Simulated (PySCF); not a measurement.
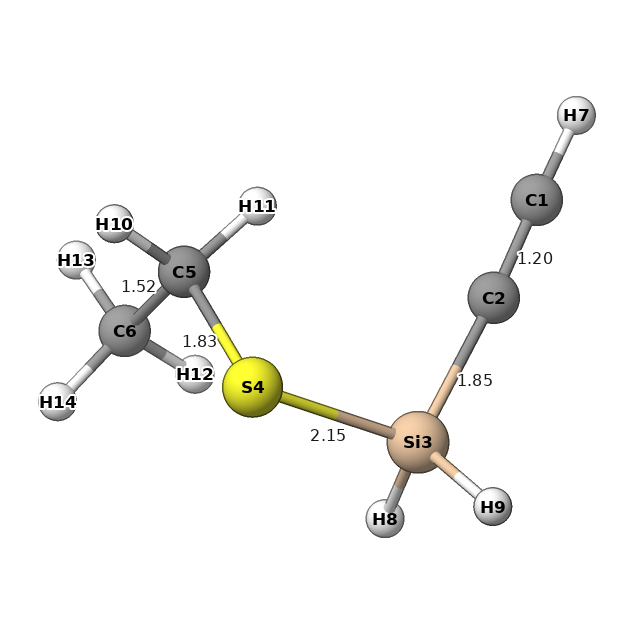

The numbers beside the sticks are distances in Å. Sticks don't show bond order. Computed geometry: GFN2-xTB optimisation. No frequency run is at hand to confirm it as a minimum.

Assign a bond order to each marked bond.

C1–C2 triple; C2–Si3 single; Si3–S4 single; S4–C5 single; C5–C6 single.

Write the SMILES.

C#C[SiH2]SCC

Time and hardware: the TDDFT PBE0/def2-SVPD run behind this (14 atoms in its input) took 21 s (wall time) on one thread of Arm Neoverse V2, with a peak memory of 0.79 GiB. The host was shared with other jobs, which can slow a run.
